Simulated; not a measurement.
```json
{"atom": "Cl", "x (Å)": "2.3496", "y (Å)": "0.0853", "z (Å)": "-0.1746"}
{"atom": "Ge", "x (Å)": "0.5863", "y (Å)": "-0.8642", "z (Å)": "-1.1798"}
{"atom": "O", "x (Å)": "-0.7028", "y (Å)": "-0.0093", "z (Å)": "-0.2913"}
{"atom": "H", "x (Å)": "-0.3921", "y (Å)": "0.6244", "z (Å)": "0.3752"}
```

Geometry: B3LYP-D3(BJ)/def2-SVP.

Level of theory: isolated molecule in a Gaussian basis; Kohn-Sham density functional theory, functional PBE0.

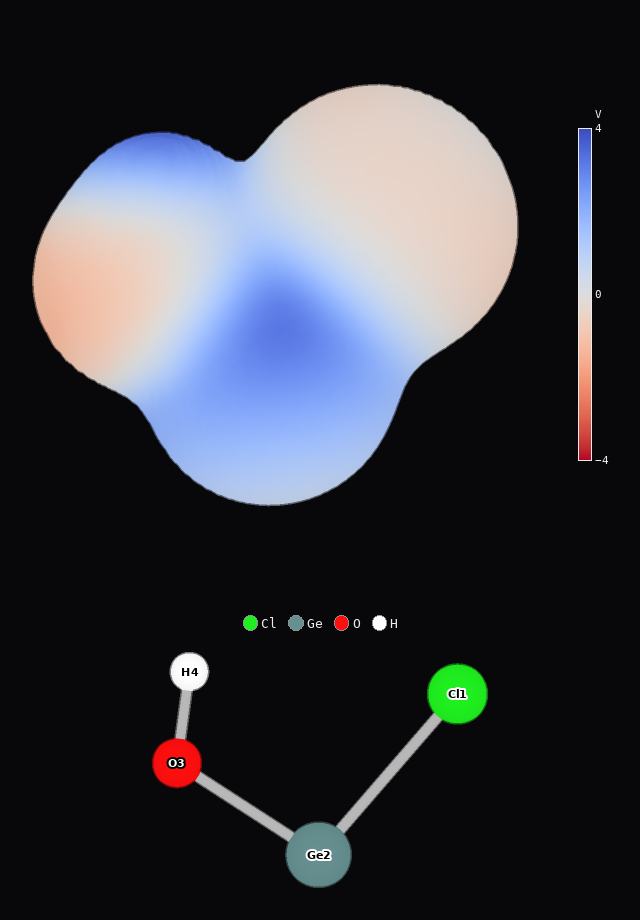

ClGeHO (SMILES [OH][Ge][Cl]). The molecular electrostatic potential painted on the density surface at 0.004 e/bohr³, seen across its widest extent; the colour scale runs from red (negative) to blue (positive). The bare structure is drawn below in the same view.

Where is the surface potential most negative and most positive?

Answer. The most negative region (about −1.3 V) lies over O3, the most positive (about +3.4 V) over H4. O3 is a likely acceptor of a hydrogen bond.

The run behind this (4 atoms in its input) took 6 s of wall time on one thread of Arm Neoverse V2. The command was `dft run input.yaml --threads 1 --pin off --max-ram 2610MiB --events-out events.jsonl --progress --plain --runs-dir runs`. The host was shared with other jobs. The program was a development build.
